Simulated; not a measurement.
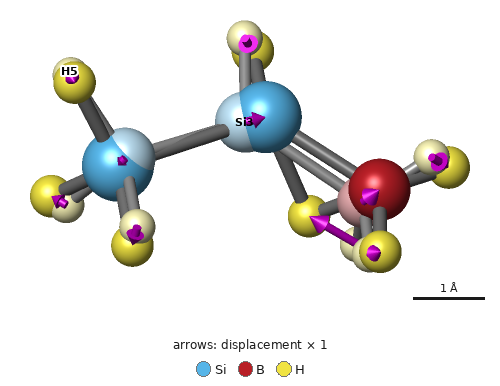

A relaxation of BSi2H7. The starting structure is drawn faded, the final one solid; purple arrows show the displacements, at their true length. The two geometries are superimposed by the best rigid fit.

The picture is a ball-and-stick view, seen from a free direction.

Theory: RKS PBE-D4/def2-SVP. Set-up: force threshold 0.03 eV/Å; at most 250 steps.

**Describe the change and its energy.**

An H atom moves most after the best rigid fit: 0.85 Å. Largest moves by element: H 0.85 Å, B 0.38 Å, Si 0.29 Å. Near-neighbour distances that change, for instance: H–Si 2.557 → 1.696 Å, Si–Si 2.006 → 2.356 Å, B–H 1.150 → 1.408 Å, B–Si 2.006 → 1.914 Å. Among the angles between lasting bonds that change: Si–B–H 105.0° → 59.1°, H–B–H 108.6° → 123.2°, Si–Si–H 105.0° → 112.0°. Among other motions, groups turn about Si–Si by about 25°. The energy falls by 198.4 kJ/mol in 14 accepted moves (16 points after the start). Largest force component: 5.3 eV/Å at the start, 0.0048 eV/Å at the end. The line search rejected the trial steps at points 7, 15 of the run, counted from 0. The forces were under the threshold at step 12 (counted from 0), but the run went on from there.

Run time: the run behind this (10 atoms in its input) took 11 s (wall time) on 2 threads of Intel Xeon 6975P-C. The command was `dft run in.yaml --threads 2 --pin off --events-out ev --progress --plain --max-ram 4352MiB`. The host was shared with other jobs. The program was a development build.
